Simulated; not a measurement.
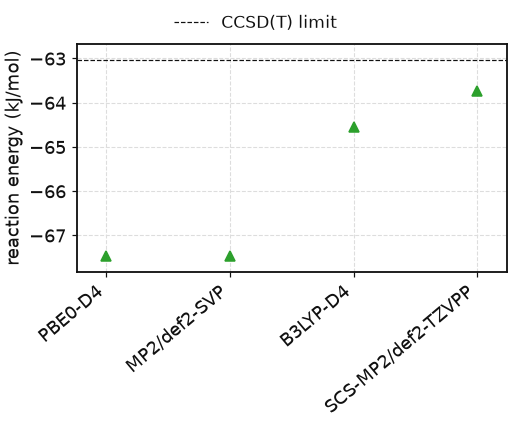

Electronic reaction energy of CH₄BBrO (OBCBr) + CH₄S (CS) → CH₅BOS (CSBO) + CH₃Br (CBr) (SMILES in brackets) at several levels (functionals in def2-TZVPP unless a basis is named), isolated molecules at PBE0-D4 triple-zeta geometries, minima by their frequencies, no zero-point or thermal terms. The line is frozen-core CCSD(T) at the basis limit (MP2 extrapolated from triple and quadruple zeta, plus CCSD(T) less MP2 in a smaller set). The distance of MP2/def2-SVP and SCS-MP2/def2-TZVPP to the limit includes basis error.

### Which level comes closest to the line (CCSD(T) limit), and which misses most?

Closest SCS-MP2/def2-TZVPP (−63.7 kJ/mol), against −63.0 kJ/mol; farthest PBE0-D4 (−67.5 kJ/mol).

### What do zero-point energy and temperature add?

Zero-point change 5.0 kJ/mol; at 298.15 K and 1 bar the CCSD(T) limit plus thermal terms gives an enthalpy of reaction of −57.7 and a free energy of −56.4 kJ/mol (harmonic PBE0-D4 modes, ideal gas).

Note: no scalar relativity up to krypton; outer-core shells are correlated without core-valence functions, which makes the correlated values less sure; one conformer of each flexible molecule.
